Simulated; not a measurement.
RaB (2 atoms in the cell, total charge −6), run with an electronic-structure code.

```
crystal:
  lattice:
    - [4.280968491427, 0.0, 0.0]
    - [-2.140484245714, 3.707427466377, 0.0]
    - [0.0, 0.0, 3.6806682351]
  atoms:
    - { symbol: Ra, position: [-3.700743415525e-17, 0.0, 0.0] }
    - { symbol: B, position: [0.6666666666667, 0.3333333333333, 0.5] }
basis:
  ecutwfc: 600
  ecutrho_ratio: 5
kpoints:
  mp_grid: { grid: [8, 8, 8] }
hamiltonian:
  xc: pbesol
scf:
  occupations: { method: gaussian, width: 0.05 }
  max_iter: 75
output:
  forces: true
  stress: true
total_charge: -6
```

Command:
```bash
dft run input.yaml --threads 4 --pin off --max-ram 4096MiB --backend cpu --events-out ev --progress --plain --runs-dir out
```

### What does the convergence history look like?

It converged, after 9 iterations. The residual falls at every step. From the first spectrum the program read the system as a metal and chose the Kerker preconditioner. The input holds a fault (a charge that the system can't hold). The SCF closed all the same, which doesn't make the results meaningful for the real system.

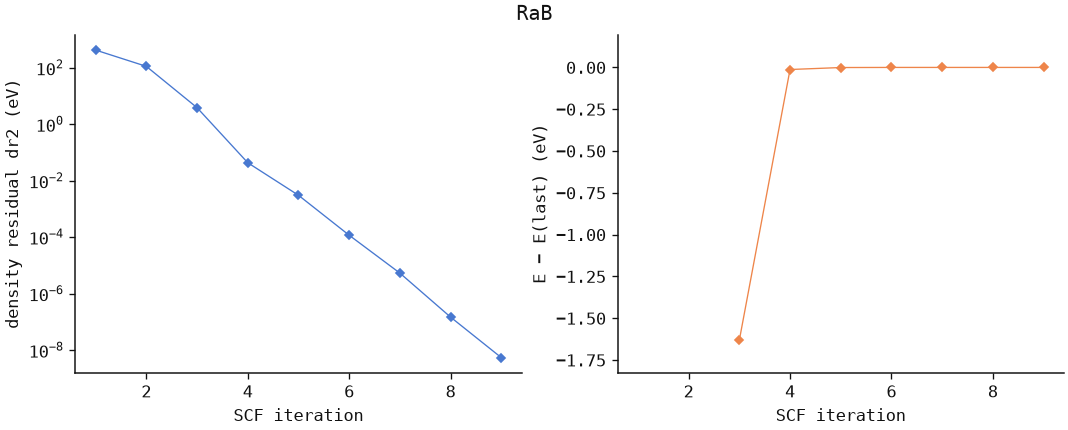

SCF iterations of a calculation: density residual dr2, Harris–Foulkes energy less its last value. The first two energies lie far off the scale and aren't drawn.

Cost: the run behind this (2 atoms in its input) needed 8.2 s of wall time on 4 threads of Arm Neoverse N1, with a peak memory of 0.54 GiB. The host was shared, and the program was a development build.
